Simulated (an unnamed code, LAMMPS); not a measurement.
# Which site? N in place of O in amorphous Al2O3 at 2.75 g/cm^3 (90 atoms), part 2 of 4

At which site of amorphous Al2O3 at 2.75 g/cm^3 (90 atoms) does N in place of O cost least, and what about the site decides it?

unnamed code; Kohn-Sham DFT, PBE, PAW (set soft_2), plane waves.

The cell: 36 Al and 54 O. The quench rate of 50 K/ps is many orders above laboratory rates. The starting topology of bonds comes from the classical model. Only the Γ point is sampled, in a cell whose shortest periodic width is 10 Å.

So far. Step 2 (Single point at the start): The r.m.s. force at the start is 0.35 eV/Å. Step 3 (Relaxation): The relaxation converged after 5 steps, 1.56 eV below its start, with a largest force component of 0.031 eV/Å.

## (5) N on a site of O, site O37

The site has 2 bonded neighbours (Al2) at 1.71 Å on average, by cutoffs that count no bonds between two metal atoms or like ions. The change is made in the relaxed cell and the atoms are relaxed again, with spin allowed.

File input.yaml:

```yaml
crystal:
  lattice:
    - [10.3547, 0.0, 0.0]
    - [0.0, 10.3547, 0.0]
    - [0.0, 0.0, 10.3547]
  atoms:
    [... atom lines 1 to 33 left out ...]
    - { symbol: Al, position: [0.81608, 0.40085, 0.58467] }
    - { symbol: Al, position: [0.31939, 0.48928, 0.25888] }
    - { symbol: Al, position: [0.12695, 0.30418, 0.56142] }
    - { symbol: "N", position: [0.11655, 0.79621, 0.29011], spin: 0.6 }
    - { symbol: O, position: [0.91661, 0.02112, 0.8496] }
    - { symbol: O, position: [0.48804, 0.13472, 0.10199] }
    - { symbol: O, position: [0.18688, 0.50119, 0.37197] }
    [... atom lines 41 to 90 left out ...]
magnetization:
  spin_polarized: true
kpoints:
  mp_grid: { grid: [1, 1, 1] }
hamiltonian:
  xc: pbe
scf:
  occupations: { method: fermi_dirac, width: 0.025 }
  lower_state_search: "off"
output:
  forces: true
  eigenvalues: true
relax:
  f_tol: 0.05
  max_steps: 90
```

Command:

```console
dft run input.yaml --threads 4 --pin off --max-ram 8192MiB --backend cpu --events-out ev --progress --plain --runs-dir out
```

Numbers of over 12 decimals in the logs are rounded to 6 here.

Log:

```text
[...]
Crystal: 90 atoms, lattice volume = 1110.229 Å³
Basis set: ecut = 420 eV, 21823 PW (Γ), exchange–correlation on 144×144×144 points (8 copies of the dense FFT grid, shifted against one another)
Bands: 307, of which v1, the nominal top of the filled ones, is band 216 counted from 1 (215 counted from 0)
Symmetry: 1 space group operations
[...]
k-points: 1
[...]
Starting moments: Σ|m| = 1.8 μB on 3 of 90 sites
[...]
SCF iter   1: F=—  HF=-49979.649849 eV  |F-HF|=—  |Δ(HF+E_count)|=         —  Δρ=6.31e-2 (↑6.00e-2 ↓6.31e-2)  dr2=1.94e2  dr2_m=2.72e-1  M=0.006 μB ∫|m|=0.224 μB  β_m=0.30  ethr=3.10e-3  ⟨swp⟩=6.0  Hψ=2639  notcnv=0  defer=48
[...]
spin=Collinear: Resta preconditioning applied to the charge; magnetization (m = ρ↑ − ρ↓) channel mixes plain (no charge-response kernel on spin).
SCF iter   2: F=—  HF=-49936.406513 eV  |F-HF|=—  |Δ(HF+E_count)|=    4.32e1  Δρ=2.78e-2 (↑2.69e-2 ↓2.78e-2)  dr2=3.87e1  dr2_m=2.21e-1  M=1.000 μB ∫|m|=1.150 μB  β_m=0.30  ethr=3.10e-3  ⟨swp⟩=3.0  Hψ=1168  notcnv=0  defer=168
[...]
SCF iter   8: F=—  HF=-49927.718887 eV  |F-HF|=—  |Δ(HF+E_count)|=   2.56e-2  Δρ=1.36e-3 (↑1.21e-3 ↓1.36e-3)  dr2=1.33e-3  dr2_m=1.66e-2  M=1.000 μB ∫|m|=1.066 μB  β_m=0.30  ethr=2.34e-6  ⟨swp⟩=2.0  Hψ=1001  notcnv=0  defer=168
[...]
spin-set hold released at iteration 8 (site moments contracting): the magnetisation degrees of freedom join the quasi-Newton model from the next iteration; the mixer history was flushed
SCF iter   9: F=—  HF=-49927.728433 eV  |F-HF|=—  |Δ(HF+E_count)|=   9.55e-3  Δρ=1.04e-3 (↑9.20e-4 ↓1.04e-3)  dr2=8.82e-4  dr2_m=9.68e-3  M=1.000 μB ∫|m|=1.068 μB  β_m=0.65  ethr=3.09e-7  ⟨swp⟩=2.0  Hψ=772  notcnv=0  defer=168
[...]
SCF iter  16: F=-49927.742346 eV  HF=-49927.742347 eV  |F-HF|=1.02e-6  |Δ(HF+E_count)|=   8.41e-6  Δρ=7.20e-6 (↑7.20e-6 ↓6.84e-6)  dr2=1.59e-6  dr2_m=4.56e-8  M=1.000 μB ∫|m|=1.082 μB  ethr=8.52e-10  ⟨swp⟩=3.0  Hψ=2435  notcnv=0
SCF 1 converged in 16 iterations: F = -49927.742346 eV  dr2 = 1.59e-6
[...]
relax step   1: F+E_penalty+E_count = -49927.74234553 eV  Δ(F+E_penalty+E_count) = +0.000e0 eV  max|allowed force component| = 1.936e0 eV/Å  Δτ_max = 0.0000 Å  (16 SCF iters, dr2 threshold 6.25e-5 eV, accepted)
[... from here on, the SCF cycles and remarks between the steps are left out ...]
relax step   2: F+E_penalty+E_count = -49927.92629697 eV  Δ(F+E_penalty+E_count) = -1.840e-1 eV  max|allowed force component| = 9.324e-1 eV/Å  Δτ_max = 0.0673 Å  (9 SCF iters, dr2 threshold 1.00e-4 eV, accepted)
relax step   3: F+E_penalty+E_count = -49928.00290641 eV  Δ(F+E_penalty+E_count) = -7.661e-2 eV  max|allowed force component| = 1.806e-1 eV/Å  Δτ_max = 0.0948 Å  (8 SCF iters, dr2 threshold 5.43e-5 eV, accepted)
relax step   4: F+E_penalty+E_count = -49927.86035227 eV  Δ(F+E_penalty+E_count) = +1.426e-1 eV  max|allowed force component| = 8.601e-1 eV/Å  Δτ_max = 0.2000 Å  (12 SCF iters, rejected (line search))
relax step   5: F+E_penalty+E_count = -49928.03713029 eV  Δ(F+E_penalty+E_count) = -3.422e-2 eV  max|allowed force component| = 1.539e-1 eV/Å  Δτ_max = 0.0976 Å  (11 SCF iters, accepted)
relax step   6: F+E_penalty+E_count = -49928.04392526 eV  Δ(F+E_penalty+E_count) = -6.795e-3 eV  max|allowed force component| = 1.382e-1 eV/Å  Δτ_max = 0.0468 Å  (10 SCF iters, accepted)
relax step   7: F+E_penalty+E_count = -49928.04649827 eV  Δ(F+E_penalty+E_count) = -2.573e-3 eV  max|allowed force component| = 1.365e-1 eV/Å  Δτ_max = 0.0232 Å  (5 SCF iters, dr2 threshold 1.39e-5 eV, accepted)
relax step   8: F+E_penalty+E_count = -49928.04566928 eV  Δ(F+E_penalty+E_count) = +8.290e-4 eV  max|allowed force component| = 7.868e-2 eV/Å  Δτ_max = 0.0874 Å  (6 SCF iters, dr2 threshold 1.50e-5 eV, rejected (line search))
relax step   9: F+E_penalty+E_count = -49928.04815595 eV  Δ(F+E_penalty+E_count) = -1.658e-3 eV  max|allowed force component| = 1.013e-1 eV/Å  Δτ_max = 0.0300 Å  (10 SCF iters, accepted)
relax step  10: F+E_penalty+E_count = -49928.04884885 eV  Δ(F+E_penalty+E_count) = -6.929e-4 eV  max|allowed force component| = 4.377e-2 eV/Å  Δτ_max = 0.0107 Å  (5 SCF iters, dr2 threshold 5.66e-6 eV, accepted)
relax step  11: F+E_penalty+E_count = -49928.04884980 eV  Δ(F+E_penalty+E_count) = -9.535e-7 eV  max|allowed force component| = 4.398e-2 eV/Å  Δτ_max = 0.0000 Å  (5 SCF iters, accepted)
SCF converged after 5 iterations
Magnetization: 1.0000 μB (216.0000 up, 215.0000 down)
Absolute magnetization: 1.0919 μB (∫|ρ↑−ρ↓|, with the PAW one-centre terms)
[...]
Per-site moments (μB) at R_I (Å): [(-0.0018283, 0.735856), (1.7811000583676417e-5, 0.713637), (-5.571733903057142e-7, 0.732088), (-1.3091894942803055e-6, 0.719947), (7.638107093878414e-5, 0.731056), [...]
Free energy (F): -49928.048850 eV
[...]
Internal energy: -49928.048850 eV  (E = F + TS)
E sigma→0 (E₀):  -49928.048850 eV
Fermi energy:    5.730215 eV
[...]
--- Forces (eV/Å), atoms counted from 1 ---
  atom   1  Al     0.00730102    -0.00092871    -0.01278890
  atom   2  Al     0.00632052    -0.00755726     0.00999913
  atom   3  Al     0.00799187    -0.00002737     0.00937533
  atom   4  Al     0.00428746     0.00387015     0.00678416
  atom   5  Al    -0.01409862    -0.01148250    -0.00879333
  atom   6  Al    -0.00089132    -0.00080785     0.00072260
  atom   7  Al    -0.00108015     0.00115191     0.00422408
  atom   8  Al    -0.00058557    -0.01127370     0.00086158
  atom   9  Al     0.00670897    -0.00679684    -0.00387080
  atom  10  Al     0.00531732    -0.00046863     0.00355679
  atom  11  Al     0.00483465    -0.00544161    -0.00457481
  atom  12  Al    -0.01213004    -0.01103725    -0.00197419
  atom  13  Al     0.01733974     0.00769302     0.00811688
  atom  14  Al    -0.02000164     0.00540554    -0.00107573
[...]
atom  89  O      0.00587580     0.00128549    -0.01039216
  atom  90  O     -0.00070511    -0.00726292    -0.00206401
  max |Σ_I F_I| component: 8.37e-5 eV/Å
--- Band table (eV) ---
[...]
--- Relaxed structure (11 steps of the walk, 9 accepted, 0 SCFs on fresh bases) ---
  F+E_penalty+E_count = -49928.04884980 eV   max|allowed force component| = 4.398e-2 eV/Å
  atoms:
    - { symbol: Al, position: [0.951414, 0.799703, 0.240324] }
    - { symbol: Al, position: [0.368301, 0.178781, 0.207697] }
    - { symbol: Al, position: [0.609325, 0.102553, 0.324369] }
    - { symbol: Al, position: [0.646726, 0.149617, 0.630592] }
[...]
- { symbol: O, position: [0.295784, 0.602126, 0.127144] }
```

The job ended after 2.4 min (4 threads of AMD EPYC 9B14 (Zen 4), shared host; peak memory 2.1 GiB).

The relaxation converged after 11 steps, 0.307 eV below its start, with a largest force component of 0.044 eV/Å.

A closer look about the N atom, after relaxation: 10 atoms, nearest first, numbered in the order of the input, with positions taken from that point.

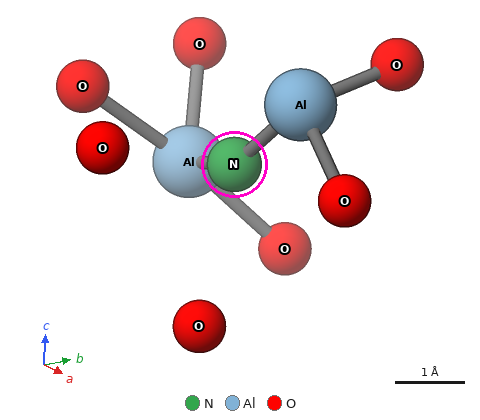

The atoms of the table, within 3.1 Å (arrows a, b, c point along x, y, z); some may hide others; the central atom is ringed.

```
atom      x      y      z  distance (Å)  bonds  moment (μB)
 N37   0.00   0.00   0.00          0.00      2         0.53
 Al1  -1.68   0.32  -0.51          1.78      5         0.00
Al13   1.24   0.29   1.25          1.78      4         0.00
 O44  -2.00  -1.39   0.80          2.56      3         0.07
 O48  -1.11   1.69  -1.87          2.75      3         0.01
 O45   2.78   0.12   0.26          2.80      3         0.01
 O57   1.11   2.03   1.58          2.81      3         0.01
 O72  -2.69   1.08   0.90          3.03      3         0.00
 O40   0.76  -2.82   0.89          3.06      3         0.01
 O90   1.88  -1.73  -1.68          3.06      3         0.00
```

The column of bonds counts only the pairs O-Al within 2.48 Å, Al-N within 2.25 Å; other neighbours, such as metal atoms beside each other in a compound, aren't counted, and periodic images can show an atom twice.

The largest move is 0.28 Å, by N37.

## (6) N on a site of O, site O71

The site has 3 bonded neighbours (Al3) at 1.86 Å on average. 

Input and log are left out; they have the form of those shown for this kind of step.

Elapsed: 3.1 min, on 4 threads of AMD EPYC 9B14 (Zen 4), shared host; peak memory 2.2 GiB; 12 min of CPU time.

The relaxation converged after 16 steps, 0.343 eV below its start, with a largest force component of 0.021 eV/Å.

Local excerpt of 13 atoms (numbers count through the whole input) about the N atom, after relaxation; x, y, z are measured from there.

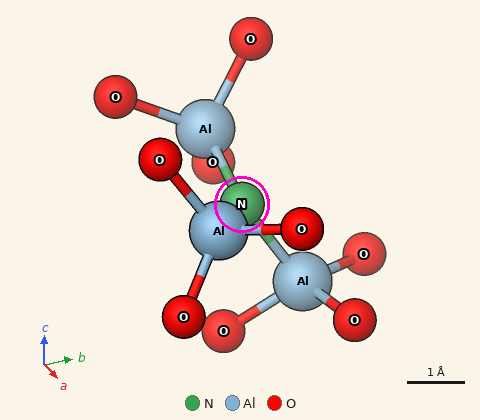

The atoms of the table, within 3.3 Å (arrows a, b, c point along x, y, z); some may hide others; the central atom is ringed.

```
atom      x      y      z  distance (Å)  bonds  moment (μB)
 N71   0.00   0.00   0.00          0.00      3         0.52
Al36   1.50  -1.09   0.36          1.89      4         0.00
Al34  -1.78   0.03   0.68          1.90      4         0.00
Al21   0.32   1.06  -1.57          1.92      4         0.00
 O76  -0.30  -0.19  -2.61          2.63      2         0.14
 O40   2.11   1.31  -1.56          2.93      3         0.00
 O83  -2.81   0.65  -0.56          2.94      2         0.01
 O50   2.84  -0.06   0.82          2.95      3         0.01
 O51  -2.02  -1.61   1.49          2.99      3         0.00
 O68   1.22  -2.13   1.82          3.05      3         0.00
 O67  -1.95   0.96   2.22          3.11      3         0.01
 O44  -0.56   2.63  -1.70          3.18      3         0.00
 O54   2.38  -2.13  -0.77          3.28      3         0.00
```

The column of bonds counts only the pairs O-Al within 2.48 Å, Al-N within 2.33 Å; other neighbours, such as metal atoms beside each other in a compound, aren't counted, and periodic images can show an atom twice.

The largest move is 0.71 Å, by O37.

## (7) N on a site of O, site O74

The site has 3 bonded neighbours (Al3) at 1.90 Å on average. 

input.yaml, the sections that differ from step 5:

```yaml
crystal:
  lattice:
    - [10.3547, 0.0, 0.0]
    - [0.0, 10.3547, 0.0]
    - [0.0, 0.0, 10.3547]
  atoms:
    [... atom lines 1 to 70 left out ...]
    - { symbol: O, position: [0.98492, 0.39953, 0.52389] }
    - { symbol: O, position: [0.85891, 0.8695, 0.37511] }
    - { symbol: O, position: [0.5403, 0.74993, 0.085] }
    - { symbol: "N", position: [0.60487, 0.66437, 0.84486], spin: 0.6 }
    - { symbol: O, position: [0.16529, 0.12464, 0.94754] }
    - { symbol: O, position: [0.96305, 0.37612, 0.25141] }
    - { symbol: O, position: [0.80973, 0.76503, 0.13594] }
    [... atom lines 78 to 90 left out ...]
# magnetization, kpoints, hamiltonian, scf, output, relax: as in step 5
```

Log:

```text
[...]
Crystal: 90 atoms, lattice volume = 1110.229 Å³
Basis set: ecut = 420 eV, 21823 PW (Γ), exchange–correlation on 144×144×144 points (8 copies of the dense FFT grid, shifted against one another)
Bands: 307, of which v1, the nominal top of the filled ones, is band 216 counted from 1 (215 counted from 0)
Symmetry: 1 space group operations
[...]
k-points: 1
[...]
Starting moments: Σ|m| = 2.4 μB on 4 of 90 sites
[...]
SCF iter   1: F=—  HF=-49979.406350 eV  |F-HF|=—  |Δ(HF+E_count)|=         —  Δρ=6.29e-2 (↑5.98e-2 ↓6.29e-2)  dr2=1.91e2  dr2_m=3.07e-1  M=0.028 μB ∫|m|=0.309 μB  β_m=0.30  ethr=3.10e-3  ⟨swp⟩=6.0  Hψ=2647  notcnv=0  defer=43
[...]
SCF iter   3: F=—  HF=-49928.422340 eV  |F-HF|=—  |Δ(HF+E_count)|=    8.24e0  Δρ=1.71e-2 (↑1.60e-2 ↓1.71e-2)  dr2=6.65e0  dr2_m=1.56e-1  M=1.000 μB ∫|m|=1.084 μB  β_m=0.30  ethr=3.10e-3  ⟨swp⟩=2.0  Hψ=1080  notcnv=0  defer=168
[...]
SCF iter   8: F=—  HF=-49928.173277 eV  |F-HF|=—  |Δ(HF+E_count)|=   1.96e-2  Δρ=1.18e-3 (↑1.14e-3 ↓1.18e-3)  dr2=1.13e-3  dr2_m=1.34e-2  M=1.000 μB ∫|m|=1.067 μB  β_m=0.30  ethr=1.27e-6  ⟨swp⟩=2.0  Hψ=870  notcnv=0  defer=168
[...]
SCF iter  12: F=-49928.191644 eV  HF=-49928.191643 eV  |F-HF|=1.05e-6  |Δ(HF+E_count)|=   4.35e-6  Δρ=1.25e-5 (↑9.39e-6 ↓1.25e-5)  dr2=4.58e-6  dr2_m=2.85e-7  M=1.000 μB ∫|m|=1.084 μB  ethr=1.25e-8  ⟨swp⟩=4.0  Hψ=2076  notcnv=0
SCF 1 converged in 12 iterations: F = -49928.191644 eV  dr2 = 4.58e-6
[...]
relax step   1: F+E_penalty+E_count = -49928.19164376 eV  Δ(F+E_penalty+E_count) = +0.000e0 eV  max|allowed force component| = 1.683e0 eV/Å  Δτ_max = 0.0000 Å  (12 SCF iters, dr2 threshold 6.25e-5 eV, accepted)
[...]
relax step   2: F+E_penalty+E_count = -49928.30330497 eV  Δ(F+E_penalty+E_count) = -1.117e-1 eV  max|allowed force component| = 9.281e-1 eV/Å  Δτ_max = 0.0400 Å  (5 SCF iters, dr2 threshold 1.00e-4 eV, accepted)
[...]
relax step   3: F+E_penalty+E_count = -49928.37758442 eV  Δ(F+E_penalty+E_count) = -7.428e-2 eV  max|allowed force component| = 2.391e-1 eV/Å  Δτ_max = 0.0438 Å  (6 SCF iters, dr2 threshold 5.38e-5 eV, accepted)
[...]
relax step   4: F+E_penalty+E_count = -49928.38695148 eV  Δ(F+E_penalty+E_count) = -9.367e-3 eV  max|allowed force component| = 3.247e-1 eV/Å  Δτ_max = 0.0428 Å  (7 SCF iters, dr2 threshold 3.79e-6 eV, accepted)
[...]
relax step   5: F+E_penalty+E_count = -49928.39485145 eV  Δ(F+E_penalty+E_count) = -7.900e-3 eV  max|allowed force component| = 1.212e-1 eV/Å  Δτ_max = 0.0744 Å  (7 SCF iters, dr2 threshold 7.00e-6 eV, accepted)
[...]
relax step   6: F+E_penalty+E_count = -49928.39555649 eV  Δ(F+E_penalty+E_count) = -7.050e-4 eV  max|allowed force component| = 7.043e-2 eV/Å  Δτ_max = 0.0291 Å  (8 SCF iters, accepted)
[...]
relax step   7: F+E_penalty+E_count = -49928.39710834 eV  Δ(F+E_penalty+E_count) = -1.552e-3 eV  max|allowed force component| = 6.672e-3 eV/Å  Δτ_max = 0.0113 Å  (7 SCF iters, accepted)
SCF converged after 7 iterations
Magnetization: 1.0000 μB (216.0000 up, 215.0000 down)
Absolute magnetization: 1.0892 μB (∫|ρ↑−ρ↓|, with the PAW one-centre terms)
[...]
Per-site moments (μB) at R_I (Å): [(2.3096395616629677e-6, 0.710696), (4.673683703230345e-6, 0.713396), (5.562158818876613e-6, 0.733750), (3.9664229881301506e-5, 0.721130), (-2.6533700387477923e-6, 0.731296), [...]
Free energy (F): -49928.397108 eV
[...]
Internal energy: -49928.397108 eV  (E = F + TS)
E sigma→0 (E₀):  -49928.397108 eV
Fermi energy:    4.899952 eV
[...]
Σ components = -49928.397108   (vs F -49928.397108, Δ=0.00e0)
--- Forces (eV/Å), atoms counted from 1 ---
  atom   1  Al     0.00020447     0.00349807     0.00521711
  atom   2  Al     0.00416977    -0.00211495     0.00132981
  atom   3  Al    -0.00057282     0.00022264     0.00075829
  atom   4  Al     0.00295164     0.00153329     0.00016463
[...]
atom  90  O      0.00098660    -0.00226096    -0.00373861
  max |Σ_I F_I| component: 1.14e-5 eV/Å
--- Band table (eV) ---
[...]
--- Relaxed structure (7 steps of the walk, 7 accepted, 0 SCFs on fresh bases) ---
  F+E_penalty+E_count = -49928.39710834 eV   max|allowed force component| = 6.672e-3 eV/Å
  atoms:
    - { symbol: Al, position: [0.961009, 0.786817, 0.234813] }
    - { symbol: Al, position: [0.366835, 0.178430, 0.209396] }
    - { symbol: Al, position: [0.608245, 0.103012, 0.324200] }
    - { symbol: Al, position: [0.647432, 0.148573, 0.630507] }
[...]
- { symbol: O, position: [0.293783, 0.606073, 0.130649] }
```

Run time: 81 s. Hardware: 4 threads; peak memory 2.1 GiB; 5.2 min of CPU time.

The relaxation converged after 7 steps, 0.205 eV below its start, with a largest force component of 0.0067 eV/Å.

(Continued in part 3 of 4.)

[Logs are printed without paths, hosts, clocks, repeated set-up lines and the standing remarks that a program may print on its own settings, such as how far it seeks lower states.]

[Hosts, paths, dates, database ids (printed as entryN), source tags and the programs' standing remarks are cut or masked in the printed files.]
